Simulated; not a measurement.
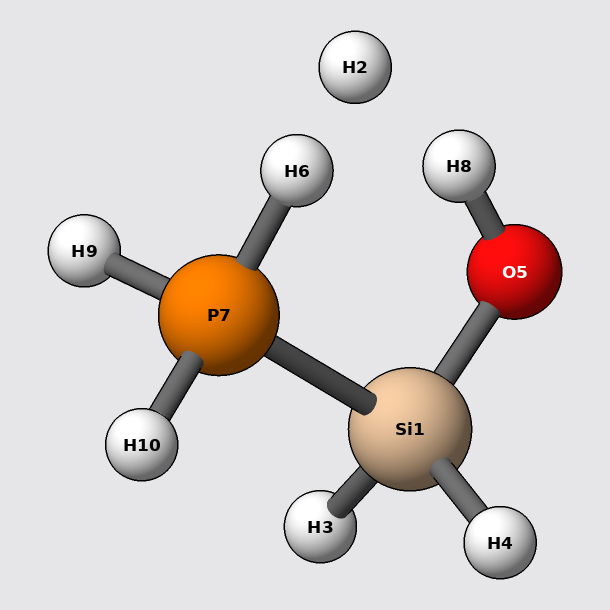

The questions are on Mulliken charges. Geometry: start. Method: RKS PBE0-D4/def2-SVP.

Q: Which atom carries the highest charge (most positive or least negative)?

A: Si1 (0.57 e).

Q: And the lowest?

A: H2 (−0.43 e).

Give the Mulliken charges atom by atom.

| atom | value (e) |
| --- | --- |
| Si1 | 0.57 |
| H2 | −0.43 |
| H3 | −0.08 |
| H4 | −0.08 |
| O5 | −0.41 |
| H6 | 0.13 |
| P7 | 0.00 |
| H8 | 0.20 |
| H9 | 0.09 |
| H10 | 0.02 |

Mulliken values depend strongly on the basis set and can even reverse the polarity of a bond.

Timing: the PBE0-D4/def2-SVP run behind this (10 atoms in its input) needed 39 s of wall time on 4 threads of Arm Neoverse V1. The host was shared, so the time is rough. The program was a development build.
